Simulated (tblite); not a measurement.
**Run report: AlBr2, frequency calculation**

- system: AlBr2, multiplicity 2, SMILES [Br][Al][Br]
- method: GFN2-xTB, U-SCC (tblite 0.8.0)

The geometry was optimised with GFN2-xTB.

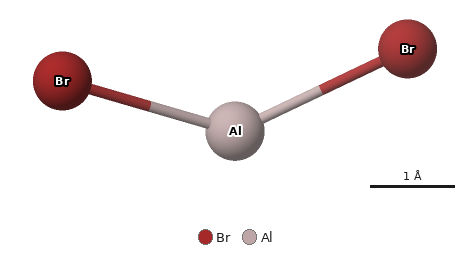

*The structure (ball-and-stick view, seen at a tilt). Sticks mark near contacts.*

Bond lengths as drawn: Al–Br 2.29 Å.

**Input file (calc.py)**
```python
import json
import numpy as np
from tblite.interface import Calculator
from tblite.interface import symbols_to_numbers
from ase.data import atomic_masses

symbols = list(map(str, np.loadtxt("input.xyz", skiprows=2, usecols=0, dtype=str, ndmin=1)))
numbers = np.array(symbols_to_numbers(symbols))
positions = np.loadtxt("input.xyz", skiprows=2, usecols=(1, 2, 3), ndmin=2) / 0.5291772

tb = Calculator("GFN2-xTB", numbers, positions, charge=0, uhf=1)
tb.set("verbosity", 0)
tb.set("accuracy", 0.01)
tb.add("spin-polarization", 1.0)
res = tb.singlepoint()
h = 0.005  # bohr
n = positions.size
H, D = np.zeros((n, n)), np.zeros((n, 3))
for a in range(n):
    g, d = [], []
    for sign in (1, -1):
        x = positions.ravel().copy()
        x[a] += sign * h
        tb.update(x.reshape(-1, 3))
        y = tb.singlepoint()
        g.append(y.get('gradient').ravel())
        d.append(y.get('dipole'))
    H[a], D[a] = (g[0] - g[1]) / (2 * h), (d[0] - d[1]) / (2 * h)
mass = np.repeat(atomic_masses[numbers], 3)
H = (H + H.T) / 2 / np.sqrt(np.outer(mass, mass))
# project out translations and rotations
com = positions - atomic_masses[numbers] @ positions / atomic_masses[numbers].sum()
T = [np.tile(v, len(numbers)) for v in np.eye(3)] + [np.cross(com, v).ravel() for v in np.eye(3)]
U, sv, _ = np.linalg.svd((np.array(T) * np.sqrt(mass)).T)
Q = U[:, (sv > 1e-3 * sv.max()).sum():]
w, V = np.linalg.eigh(Q.T @ H @ Q)
freq = np.sign(w) * np.sqrt(np.abs(w)) * 5140.487
inten = (((Q @ V).T / np.sqrt(mass)) @ D) ** 2
inten = inten.sum(axis=1) * 974.88
print(f"E = {res.get('energy'):.8f} Eh, max gradient {np.abs(res.get('gradient')).max():.2e} Eh/bohr")
print("mode   frequency/cm^-1   IR/(km/mol)")
for i, (v, s) in enumerate(zip(freq, inten), 1):
    print(f"{i:4d} {v:14.2f} {s:14.3f}")
zpe = freq[freq > 0].sum() / 2 / 219474.63
print(f"imaginary modes: {(freq < -10).sum()}, zero-point energy {zpe:.6f} Eh = {zpe * 2625.4996:.4f} kJ/mol")
out = {k: np.asarray(res.get(k)).tolist() for k in ("energy", "gradient", "charges", "dipole", "orbital-energies", "orbital-occupations")}
out.update(symbols=symbols, positions=(positions * 0.529177210903).tolist(), frequencies=freq.tolist(), intensities=inten.tolist(), zpe=zpe)
json.dump(out, open("results.json", "w"))
```

**File input.xyz**
```
3

Br     0.721011     1.873121     0.589554
Al     0.466057    -0.374548     0.216733
Br    -1.197969    -1.563373    -0.819488
```

Run as:
```bash
python calc.py
```

**Log**
```
E = -9.31278228 Eh, max gradient 2.97e-06 Eh/bohr
mode   frequency/cm^-1   IR/(km/mol)
   1          44.76          8.163
   2         321.44         13.601
   3         498.61         40.571
imaginary modes: 0, zero-point energy 0.001970 Eh = 5.1727 kJ/mol
```

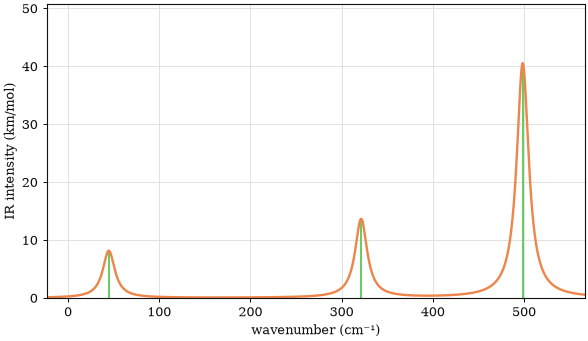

*Harmonic infrared spectrum, unscaled: sticks (degenerate modes added up, dark ones marked on the axis) with a Lorentzian envelope of 16 cm⁻¹ full width, scaled to the tallest stick.*

3 modes from 45 to 499 cm⁻¹, none imaginary. The strongest line is at 499 cm⁻¹ (41 km/mol). All modes, in cm⁻¹ (km/mol): 45 (8.2), 321 (13.6), 499 (41).

**Key numbers**

```json
{"quantity": "outcome", "value": "converged"}
{"quantity": "total energy", "value": "−9.312782 hartree"}
{"quantity": "basis functions", "value": "27"}
{"quantity": "largest force", "value": "0.000 eV/Å"}
{"quantity": "zero-point energy", "value": "0.001970 hartree"}
{"quantity": "dipole moment", "value": "2.68 D"}
{"quantity": "wavenumbers, lowest and highest", "value": "45 and 499 cm⁻¹"}
{"quantity": "hardware", "value": "1 thread of Intel Xeon @ 2.70GHz, 189 GiB of memory available, shared host"}
{"quantity": "peak memory", "value": "0.067 GiB"}
```

The tblite run behind this (3 atoms in its input) took 0.41 s (wall time) on one thread of Intel Xeon at 2.7 GHz. The machine was shared, so the time is rough.
